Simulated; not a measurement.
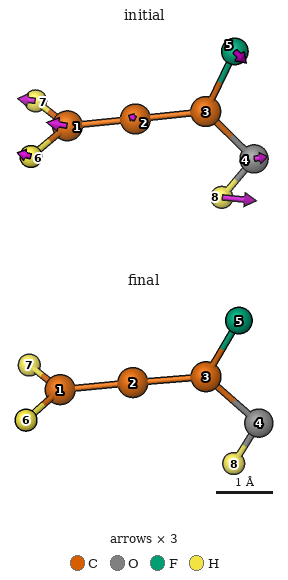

The structure of C₃H₃FO (coarse preliminary run) before (top) and after (bottom) a relaxation, at one scale. The purple arrows give the displacements, magnified 3 times.

Style: ball-and-stick. Shown at a tilt.

The start comes from a force field.

These are results of RKS PBE-D4/def2-SVP, not measurements.

The input:
```yaml
crystal:
  periodic: [false, false, false]
  atoms:
    - {symbol: C, position_ang: [-0.517700, 1.320500, -0.269700]}
    - {symbol: C, position_ang: [0.093500, 0.273300, -0.035900]}
    - {symbol: C, position_ang: [0.728300, -0.810000, 0.197400]}
    - {symbol: O, position_ang: [0.143700, -1.980600, 0.310200]}
    - {symbol: F, position_ang: [2.100300, -0.794300, 0.345800]}
    - {symbol: H, position_ang: [-0.932500, 2.001100, 0.527900]}
    - {symbol: H, position_ang: [-0.692100, 1.703200, -1.297300]}
    - {symbol: H, position_ang: [-0.831400, -1.770300, 0.165800]}
basis:
  gaussian: {orbitals: def2-SVP}
hamiltonian: {xc: pbe, dispersion: d4}
relax: {f_tol: 0.03, max_steps: 200}
```

Run as
```bash
dft run in.yaml --threads 2 --pin off --events-out ev --progress --plain --max-ram 4352MiB
```

Summarise the run.

Answer. H8 moves most after the best rigid fit: 0.22 Å. By element the largest moves are H 0.22 Å, C 0.13 Å, F 0.11 Å, O 0.09 Å. Some distances before and after: C1–C2 1.235 → 1.319 Å, C2–C3 1.277 → 1.324 Å, C3–F5 1.380 → 1.337 Å, C3–O4 1.313 → 1.354 Å. Among the angles between lasting bonds that change: O4–C3–F5 116.3° → 109.1°, C2–C3–O4 123.4° → 128.1°, C3–O4–H8 103.4° → 107.8°. The energy falls by 0.554 eV in 6 accepted moves (7 points after the start). Largest force component: 6 eV/Å at the start, 0.0064 eV/Å at the end. The line search rejected the trial step at point 2 of the run, counted from 0. The run took 9 s on 2 threads of Arm Neoverse V2, with other jobs on the host.
